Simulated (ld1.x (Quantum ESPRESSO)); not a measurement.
**A PAW potential for Pd, from input to tests**

Task: generate the file, and judge it by its errors in other configurations, its logarithmic derivatives, its ghosts and its cutoff.

Program: ld1.x (Quantum ESPRESSO) 7.5. Reference atom: PBEsol, scalar-relativistic, spherical and spin-unpolarised. All values are calculated.

## 1. Settings

Typed settings, in words:

```
element                 : palladium (Pd, Z = 46)
type                    : PAW
frozen core             : [Ar] 3d10
valence charge          : 18
reference configuration : 4s2 4p6 4d9 5s0 5p0 (charge +1)
partial waves           : 4s (bound): rcut 1.45, rcutus 1.55 bohr; 5s (bound, empty): rcut 1.45, rcutus 1.55 bohr; 4p (bound): rcut 1.40, rcutus 1.45 bohr; 5p (bound, empty): rcut 1.40, rcutus 1.45 bohr; 4d (bound): rcut 1.70, rcutus 2.15 bohr; 4d channel at 0.3 Ry: rcut 1.70, rcutus 2.15 bohr
local potential         : all-electron potential smoothed inside 1.15 bohr (lloc = -1)
core correction         : a·sin(br)/r model core inside 0.95 bohr
augmentation charge     : BESSEL, radius 1.55 bohr
```

The nodes and maxima of the atom's own shells, from an earlier all-electron run, set the scale for the radii.

All-electron outer shells of the reference configuration (PBEsol, scalar-relativistic, ld1.x):

| shell | level (eV) | outermost node (bohr) | outermost maximum (bohr) |
| --- | --- | --- | --- |
| 3p | -527.17 | 0.15 | 0.34 |
| 3d | -336.90 | – | 0.28 |
| 4s | -96.60 | 0.45 | 0.85 |
| 4p | -62.41 | 0.46 | 0.91 |
| 4d | -14.62 | 0.45 | 1.09 |
| 5s | -10.99 | 1.14 | 2.42 |
| 5p | -6.13 | 1.29 | 3.11 |

## 2. Generation

Contents of Pd.in:

```
 &input
   title='Pd', zed=46., rel=1, dft='PBESOL', iswitch=3,
   config='[Kr] 4d9 5s0 5p0',
   nld=3, rlderiv=2.35, eminld=-9.0, emaxld=5.0, deld=0.04
 /
 &inputp
   pseudotype=3, lpaw=.true., tm=.true., lloc=-1, rcloc=1.15,
   nlcc=.true., rcore=0.95,
   which_augfun='BESSEL', rmatch_augfun=1.55,
   file_pseudopw='Pd.UPF', file_wfcaegen='ae.wfc', file_wfcncgen='nc.wfc', file_beta='beta', file_chi='chi', file_wfcusgen='us.wfc'
 /
6
4S  1  0   2.00   0.00  1.45  1.55  0.0
5S  2  0   0.00   0.00  1.45  1.55  0.0
4P  2  1   6.00   0.00  1.40  1.45  0.0
5P  3  1   0.00   0.00  1.40  1.45  0.0
4D  3  2   9.00   0.00  1.70  2.15  0.0
4D  3  2   0.00   0.30  1.70  2.15  0.0
 &test
   configts(1)='4s2 4p6 4d9 5s0 5p0'
 /
```

Command:

```
$ ld1.x < Pd.in > Pd.out
```

Output in Pd.out (without the banner and most projector matrices):

```text
     Program LD1 v.7.5
     --------------------------- All-electron run ----------------------------

     Pd
     scalar relativistic calculation

     atomic number is 46.00
     dft =PBESOL   lsd =0 sic =0 latt =0  beta=0.20 tr2=1.0E-14
     Exchange-correlation= PBESOL
                           (   1   4  10   8   0   0   0)
     mesh =1235 r(mesh) =  99.12271 a.u. xmin = -7.00 dx = 0.01250
     1 Ry =  13.60569312 eV, c = 137.03599908

     n l     nl                  e(Ry)          e(Ha)          e(eV)
     1 0     1S 1( 2.00)     -1776.0141      -888.0070    -24163.9023
     2 0     2S 1( 2.00)      -260.0282      -130.0141     -3537.8640
     2 1     2P 1( 6.00)      -233.2575      -116.6288     -3173.6301
     3 0     3S 1( 2.00)       -47.5442       -23.7721      -646.8722
     3 1     3P 1( 6.00)       -38.7464       -19.3732      -527.1722
     4 0     4S 1( 2.00)        -7.0997        -3.5499       -96.5967
     4 1     4P 1( 6.00)        -4.5870        -2.2935       -62.4092
     3 2     3D 1(10.00)       -24.7620       -12.3810      -336.9042
     4 2     4D 1( 9.00)        -1.0744        -0.5372       -14.6177
     5 0     5S 1( 0.00)        -0.8081        -0.4041       -10.9950
     5 1     5P 1( 0.00)        -0.4506        -0.2253        -6.1306

     final scf error:  6.0E-15 reached in  28 iterations

     Etot =  -10086.196958 Ry,   -5043.098479 Ha, -137229.700583 eV

     Ekin =   10461.246077 Ry,    5230.623038 Ha,  142332.503803 eV
     Encl =  -24341.907535 Ry,  -12170.953768 Ha, -331188.523955 eV
     Eh   =    4076.636517 Ry,    2038.318259 Ha,   55465.465426 eV
     Exc  =    -282.172016 Ry,    -141.086008 Ha,   -3839.145857 eV

     normalization and overlap integrals

     s(1S/1S) =  1.000000  <r> =   0.0319  <r2> =    0.0014  r(max) =   0.0207
     s(2S/2S) =  1.000000  <r> =   0.1384  <r2> =    0.0226  r(max) =   0.1175
     s(2P/2P) =  1.000000  <r> =   0.1207  <r2> =    0.0178  r(max) =   0.0938
     s(3S/3S) =  1.000000  <r> =   0.3796  <r2> =    0.1648  r(max) =   0.3401
     s(3P/3P) =  1.000000  <r> =   0.3789  <r2> =    0.1668  r(max) =   0.3358
     s(4S/4S) =  1.000000  <r> =   0.9453  <r2> =    1.0134  r(max) =   0.8469
     s(4P/4P) =  1.000000  <r> =   1.0404  <r2> =    1.2424  r(max) =   0.9129
     s(3D/3D) =  1.000000  <r> =   0.3578  <r2> =    0.1528  r(max) =   0.2819
     s(4D/4D) =  1.000000  <r> =   1.4604  <r2> =    2.6120  r(max) =   1.0875
     s(5S/5S) =  1.000000  <r> =   2.8766  <r2> =    9.4306  r(max) =   2.4202
     s(5P/5P) =  1.000000  <r> =   3.7782  <r2> =   16.4038  r(max) =   3.1076

     ------------------------ End of All-electron run ------------------------

     --------------------- Generating PAW atomic setup --------------------

      Generating local potential from pseudized AE potential:
      Matching radius rcloc =   1.1500

      Local pseudo, rcloc= 1.158 Estimated cut-off energy=    18.55 Ry

      Computing core charge for nlcc:

       r > 0.96 : true rho core
       r < 0.96 : rho core = a sin(br)/r    a=   1.62  b=   2.97

      Integrated core pseudo-charge :   0.60
      Wfc-us  4S rcutus= 1.563  Estimated cut-off energy=    22.66 Ry
      Wfc-us  5S rcutus= 1.563  Estimated cut-off energy=    45.87 Ry
      Wfc-us  4P rcutus= 1.450  Estimated cut-off energy=    39.61 Ry
      Wfc-us  5P rcutus= 1.450  Estimated cut-off energy=    68.68 Ry
      Wfc-us  4D rcutus= 2.163  Estimated cut-off energy=    25.25 Ry
      Wfc-us  4D rcutus= 2.163  Estimated cut-off energy=    43.97 Ry

     Required augmentation: BESSEL   radius:    1.550000
     Suggested rho cutoff for augmentation:  40.66 Ry

     Estimated PAW energy = -506.124512 Ryd

     The PAW screened D coefficients
    17.14857     9.33952     0.00000     0.00000     0.00000     0.00000
     9.33952     4.64252     0.00000     0.00000     0.00000     0.00000
     0.00000     0.00000     3.96492     1.47473     0.00000     0.00000
     0.00000     0.00000     1.47473     0.45104     0.00000     0.00000
     0.00000     0.00000     0.00000     0.00000    -0.62489     0.22809
     0.00000     0.00000     0.00000     0.00000     0.22809     0.11545

     The PAW descreened D coefficients (US)
    10.73508     4.48760     0.00000     0.00000     0.00000     0.00000
     4.48760     1.83635     0.00000     0.00000     0.00000     0.00000
     0.00000     0.00000     3.48442     0.66467     0.00000     0.00000
     0.00000     0.00000     0.66467     0.05945     0.00000     0.00000
     0.00000     0.00000     0.00000     0.00000     7.55144     1.55396
     0.00000     0.00000     0.00000     0.00000     1.55396    -3.29613

     ------------------- End of pseudopotential generation -------------------

     [... the all-electron block is printed once more ...]


     Computing logarithmic derivative in   2.34580
     Computing logarithmic derivative in   2.34580
     Computing the partial wave expansion
     R is outside the sphere for l=    0 j= 0.00
     R is outside the sphere for l=    0 j= 0.00
     R is outside the sphere for l=    1 j= 0.00
     R is outside the sphere for l=    1 j= 0.00
     R is outside the sphere for l=    2 j= 0.00
     R is outside the sphere for l=    2 j= 0.00

     ---------------------- Testing the pseudopotential ----------------------

     Pd
     scalar relativistic calculation

     atomic number is 46.00   valence charge is 18.00
     dft = SLA  PW   PSX  PSC   lsd =0 sic =0 latt =0  beta=0.20 tr2=1.0E-14
     mesh =1235 r(mesh) =  99.12271 xmin = -7.00 dx = 0.01250

     n l     nl             e AE (Ry)        e PS (Ry)    De AE-PS (Ry)
     1 0     4S   1( 2.00)       -7.09972       -7.09972        0.00000
     2 1     4P   1( 6.00)       -4.58699       -4.58700        0.00000
     3 2     4D   1( 9.00)       -1.07438       -1.07438        0.00000
     2 0     5S   1( 0.00)       -0.80812       -0.80812       -0.00000
     3 1     5P   1( 0.00)       -0.45059       -0.45059       -0.00001

     eps = 8.4E-15  iter =  9

     Etot =  -10086.196958 Ry,   -5043.098479 Ha, -137229.700583 eV
     Etotps =  -506.124511 Ry,    -253.062255 Ha,   -6886.174774 eV

     Ekin =     345.086709 Ry,     172.543355 Ha,    4695.143864 eV
     Encl =    -780.964970 Ry,    -390.482485 Ha,  -10625.569717 eV
     Ehrt =     211.925762 Ry,     105.962881 Ha,    2883.396887 eV
     Ecxc =    -282.172012 Ry,    -141.086006 Ha,   -3839.145808 eV
     (Ecc =      -0.571564 Ry,      -0.285782 Ha,      -7.776531 eV)

     ---------------------- End of pseudopotential test ----------------------
```

It took 2.5 s on 1 thread of Neoverse-V2, shared host. This counts the later configuration tests of the new file too.

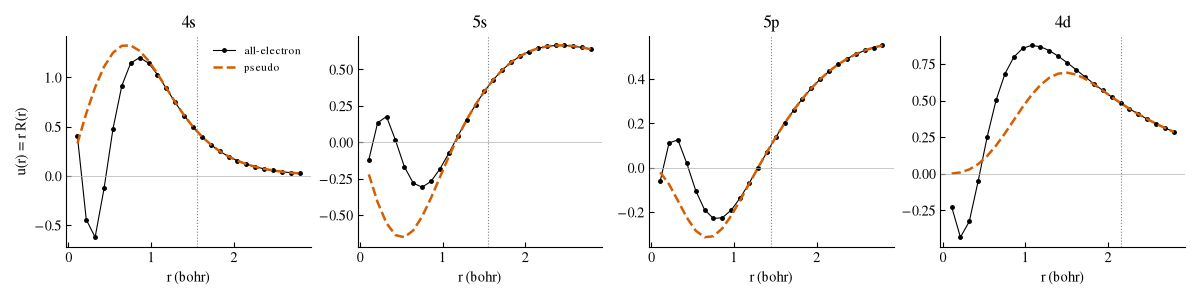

All-electron and pseudo partial waves (4s, 5s, 5p, 4d), with the matching radii dotted. The curves join 26 sampled radii, too few to resolve the innermost nodes.

## 3. Configuration tests

Contents of Pd.test.in:

```
 &input
   title='Pd', zed=46., rel=1, dft='PBESOL', iswitch=2,
   config='[Kr] 4d9 5s0 5p0'
 /
 &test
   file_pseudo='Pd.UPF', nconf=8,
   configts(1)='4s2 4p6 4d9 5s0 5p0',
   configts(2)='4s2 4p6 4d10 5s0 5p0',
   configts(3)='4s2 4p6 4d8 5s0 5p0',
   configts(4)='4s2 4p6 4d7 5s0 5p0',
   configts(5)='4s2 4p6 4d6 5s0 5p0',
   configts(6)='4s1 4p6 4d10 5s0 5p0',
   configts(7)='4s2 4p6 4d9 5s0 5p1',
   configts(8)='4s2 4p6 4d9.5 5s0 5p0'
 /
```

Command:

```
$ ld1.x < Pd.test.in > Pd.test.out
```

Pd.test.out, the pseudopotential blocks, each with the warnings that came before it:

```text
     ---------------------- Testing the pseudopotential ----------------------

     Pd
     scalar relativistic calculation

     atomic number is 46.00   valence charge is 18.00
     dft =SLA  PW   PSX  PSC   lsd =0 sic =0 latt =0  beta=0.20 tr2=1.0E-14
     mesh =1235 r(mesh) =  99.12271 xmin = -7.00 dx = 0.01250

     n l     nl             e AE (Ry)        e PS (Ry)    De AE-PS (Ry)
     1 0     4S   1( 2.00)       -7.09972       -7.09972        0.00000
     2 1     4P   1( 6.00)       -4.58699       -4.58700        0.00000
     3 2     4D   1( 9.00)       -1.07438       -1.07438        0.00000
     2 0     5S   1( 0.00)       -0.80812       -0.80812       -0.00000
     3 1     5P   1( 0.00)       -0.45059       -0.45059       -0.00001

     eps = 8.3E-15  iter = 51

     Etot =  -10086.196958 Ry,   -5043.098479 Ha, -137229.700583 eV
     Etotps =  -506.124511 Ry,    -253.062256 Ha,   -6886.174781 eV

     Ekin =     345.086706 Ry,     172.543353 Ha,    4695.143829 eV
     Encl =    -780.964968 Ry,    -390.482484 Ha,  -10625.569695 eV
     Ehrt =     211.925763 Ry,     105.962881 Ha,    2883.396894 eV
     Ecxc =    -282.172012 Ry,    -141.086006 Ha,   -3839.145808 eV
     (Ecc =      -0.571564 Ry,      -0.285782 Ha,      -7.776531 eV)

     ---------------------- End of pseudopotential test ----------------------

     BEWARE! Errors in PS-KS equations
     Warning: n=1, l=0 expected 0 nodes, found 1
     Warning: n=2, l=0 expected 1 nodes, found 2
     Warning: n=2, l=1 expected 0 nodes, found 1
     ---------------------- Testing the pseudopotential ----------------------

     Pd
     [...]
     n l     nl             e AE (Ry)        e PS (Ry)    De AE-PS (Ry)
     1 0     4S   1( 2.00)       -6.26556       -2.89310       -3.37246  !
     2 1     4P   1( 6.00)       -3.75875       -3.62924       -0.12952  !
     3 2     4D   1(10.00)       -0.29767       -0.29767        0.00000
     2 0     5S   1( 0.00)       -0.24226       -0.24226        0.00000
     3 1     5P   1( 0.00)       -0.01718       -0.01718        0.00000

     eps = 1.5E-25  iter =  7

     Etot =  -10086.867267 Ry,   -5043.433634 Ha, -137238.820611 eV
     Etotps =  -280.030235 Ry,    -140.015118 Ha,   -3810.005445 eV
     dEtot_ae =      -0.670310 Ry
     dEtot_ps =     226.094276 Ry,   Delta E=    -226.764586 Ry

     [...]
     ---------------------- End of pseudopotential test ----------------------

     ---------------------- Testing the pseudopotential ----------------------

     Pd
     [...]
     n l     nl             e AE (Ry)        e PS (Ry)    De AE-PS (Ry)
     1 0     4S   1( 2.00)       -8.11313       -8.10573       -0.00740  !
     2 1     4P   1( 6.00)       -5.58812       -5.57770       -0.01042  !
     3 2     4D   1( 8.00)       -2.00795       -2.00367       -0.00428
     2 0     5S   1( 0.00)       -1.48215       -1.48453        0.00238
     3 1     5P   1( 0.00)       -1.02340       -1.02351        0.00011

     eps = 6.0E-15  iter =130

     Etot =  -10084.666889 Ry,   -5042.333444 Ha, -137208.882938 eV
     Etotps =  -504.596548 Ry,    -252.298274 Ha,   -6865.385784 eV
     dEtot_ae =       1.530069 Ry
     dEtot_ps =       1.527963 Ry,   Delta E=       0.002106 Ry

     [...]
     ---------------------- End of pseudopotential test ----------------------

     BEWARE! Errors in PS-KS equations
     ---------------------- Testing the pseudopotential ----------------------

     Pd
     [...]
     n l     nl             e AE (Ry)        e PS (Ry)    De AE-PS (Ry)
     1 0     4S   1( 2.00)       -9.25843      -11.63384        2.37540  !
     2 1     4P   1( 6.00)       -6.71540       -9.01744        2.30204  !
     3 2     4D   1( 7.00)       -3.05915       -3.05915        0.00000
     2 0     5S   1( 0.00)       -2.23851       -2.23851        0.00000
     3 1     5P   1( 0.00)       -1.69051       -1.69051        0.00000

     eps = 3.8E-24  iter =  6

     Etot =  -10082.142347 Ry,   -5041.071174 Ha, -137174.534798 eV
     Etotps =  -348.278284 Ry,    -174.139142 Ha,   -4738.567449 eV
     dEtot_ae =       4.054610 Ry
     dEtot_ps =     157.846227 Ry,   Delta E=    -153.791617 Ry

     [...]
     ---------------------- End of pseudopotential test ----------------------

     BEWARE! Errors in PS-KS equations
     ---------------------- Testing the pseudopotential ----------------------

     Pd
     [...]
     n l     nl             e AE (Ry)        e PS (Ry)    De AE-PS (Ry)
     1 0     4S   1( 2.00)      -10.50949      -12.69128        2.18179  !
     2 1     4P   1( 6.00)       -7.94356      -10.05916        2.11560  !
     3 2     4D   1( 6.00)       -4.20700       -4.20700        0.00000
     2 0     5S   1( 0.00)       -3.06384       -3.06384        0.00000
     3 1     5P   1( 0.00)       -2.43444       -2.43444        0.00000

     eps = 4.7E-25  iter =  6

     Etot =  -10078.517114 Ry,   -5039.258557 Ha, -137125.210982 eV
     Etotps =  -360.471429 Ry,    -180.235715 Ha,   -4904.463643 eV
     dEtot_ae =       7.679844 Ry
     dEtot_ps =     145.653082 Ry,   Delta E=    -137.973238 Ry

     [...]
     ---------------------- End of pseudopotential test ----------------------

     ---------------------- Testing the pseudopotential ----------------------

     Pd
     [...]
     n l     nl             e AE (Ry)        e PS (Ry)    De AE-PS (Ry)
     1 0     4S   1( 1.00)       -7.23052       -7.22451       -0.00602  !
     2 1     4P   1( 6.00)       -4.70141       -4.68949       -0.01192  !
     3 2     4D   1(10.00)       -1.14348       -1.14155       -0.00193
     2 0     5S   1( 0.00)       -0.81405       -0.81810        0.00404
     3 1     5P   1( 0.00)       -0.45133       -0.45178        0.00046

     eps = 6.8E-15  iter = 42

     Etot =  -10080.142827 Ry,   -5040.071414 Ha, -137147.329946 eV
     Etotps =  -500.070799 Ry,    -250.035400 Ha,   -6803.809831 eV
     dEtot_ae =       6.054130 Ry
     dEtot_ps =       6.053712 Ry,   Delta E=       0.000418 Ry

     [...]
     ---------------------- End of pseudopotential test ----------------------

     ---------------------- Testing the pseudopotential ----------------------

     Pd
     [...]
     n l     nl             e AE (Ry)        e PS (Ry)    De AE-PS (Ry)
     1 0     4S   1( 2.00)       -6.65437       -6.65383       -0.00054
     2 1     4P   1( 6.00)       -4.14030       -4.13954       -0.00076
     3 2     4D   1( 9.00)       -0.62861       -0.62838       -0.00023
     2 0     5S   1( 0.00)       -0.41463       -0.41473        0.00010
     3 1     5P   1( 1.00)       -0.12427       -0.12427        0.00000

     eps = 7.2E-15  iter = 19

     Etot =  -10086.476891 Ry,   -5043.238446 Ha, -137233.509276 eV
     Etotps =  -506.404504 Ry,    -253.202252 Ha,   -6889.984272 eV
     dEtot_ae =      -0.279934 Ry
     dEtot_ps =      -0.279992 Ry,   Delta E=       0.000059 Ry

     [...]
     ---------------------- End of pseudopotential test ----------------------

     BEWARE! Errors in PS-KS equations
     ---------------------- Testing the pseudopotential ----------------------

     Pd
     [...]
     n l     nl             e AE (Ry)        e PS (Ry)    De AE-PS (Ry)
     1 0     4S   1( 2.00)       -6.65564       -3.61698       -3.03866  !
     2 1     4P   1( 6.00)       -4.14668       -1.28947       -2.85720  !
     3 2     4D   1( 9.50)       -0.66251       -0.66251        0.00000
     2 0     5S   1( 0.00)       -0.50902       -0.50902        0.00000
     3 1     5P   1( 0.00)       -0.21038       -0.21038        0.00000

     eps = 3.2E-20  iter =  7

     Etot =  -10086.629427 Ry,   -5043.314713 Ha, -137235.584623 eV
     Etotps =  -270.756527 Ry,    -135.378263 Ha,   -3683.830214 eV
     dEtot_ae =      -0.432469 Ry
     dEtot_ps =     235.367984 Ry,   Delta E=    -235.800453 Ry

     [...]
     ---------------------- End of pseudopotential test ----------------------
```

4 tests gave no usable energy difference (4s2 4p6 4d10 5s0 5p0; 4s2 4p6 4d7 5s0 5p0; 4s2 4p6 4d6 5s0 5p0; 4s2 4p6 4d9.5 5s0 5p0).

The tests as a table, with energies relative to 4s2 4p6 4d9 5s0 5p0.

| valence configuration | charge | ΔE all-electron (eV) | error AE − PS (meV) |
| --- | --- | --- | --- |
| 4s2 4p6 4d8 5s0 5p0 | +2 | 20.818 | +29 |
| 4s1 4p6 4d10 5s0 5p0 | +1 | 82.371 | +5.7 |
| 4s2 4p6 4d9 5s0 5p1 | 0 | -3.809 | +0.8 |

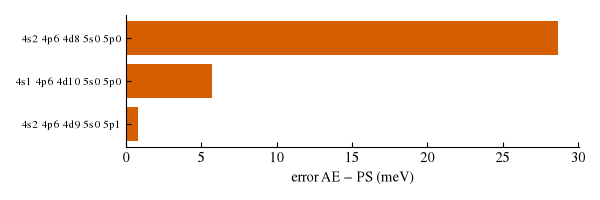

Error of the potential in each test configuration.

## 4. Scattering by logarithmic derivatives

Taken from the files of the generation run. The phase is arctan(r·u′/u) with u = r·R, unwrapped, with energies in Ry. A pole is an energy at which the radial function vanishes at the test radius. The pseudo phase is shifted by a multiple of π to meet the all-electron one at the reference energy. Levels narrower than the energy grid can be missing from the poles. Left out: d, where the overlap operator is not positive , so their phases aren't trusted. The last column is the largest difference on the grid between −1 and +1 Ry.

```tsv
channel	radius (bohr)	reference (Ry)	poles AE	poles PS	window around the reference with phases within 0.05 rad (Ry)	largest difference near zero (rad)
s	2.35	-0.81	-7.07, 2.59	-7.07, 2.60	the whole range	0.000
p	2.35	-0.45	-4.50, 4.08	-4.50, 4.09	the whole range	0.000
```

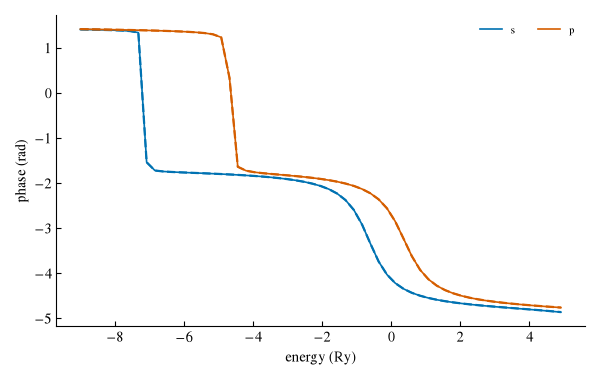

Phases by channel: all-electron solid, pseudo dashed.

## 5. Plane-wave convergence, by spherical Bessel functions

This step uses the generator's waves and projectors in a separate script. Basis: spherical Bessel functions vanishing at 20 bohr, q² up to the cutoff; potential fixed at the reference.

No cutoffs are read. The overlap operator is not positive in d (lowest eigenvalue -5.403), so the test is not defined there. The ghost test is not conclusive.

## 6. What came out

| quantity | value |
| --- | --- |
| cutoffs | not determined |
| bound ghosts | not determined |
| largest test error (AE − PS) | +29 meV, for 4s2 4p6 4d8 5s0 5p0 (4 tests unsolved) |
| largest phase difference near zero energy, channels read | 0.000 rad |
| lowest eigenvalue of the overlap (Bessel basis) | -5.403 (d) |

**Reading.** The overlap operator is not positive definite in d, so a plane-wave run would break down once the basis is large enough. By total energies transferability is fair where solved: the largest error is 29 meV on 20.8 eV, for 4s2 4p6 4d8 5s0 5p0. Of the tests 4 gave no usable energy difference, which is a warning in itself. No cutoffs are read. Ghosts could not be judged. Near zero energy the phases of the channels with partial waves that could be evaluated agree within 0.001 rad.
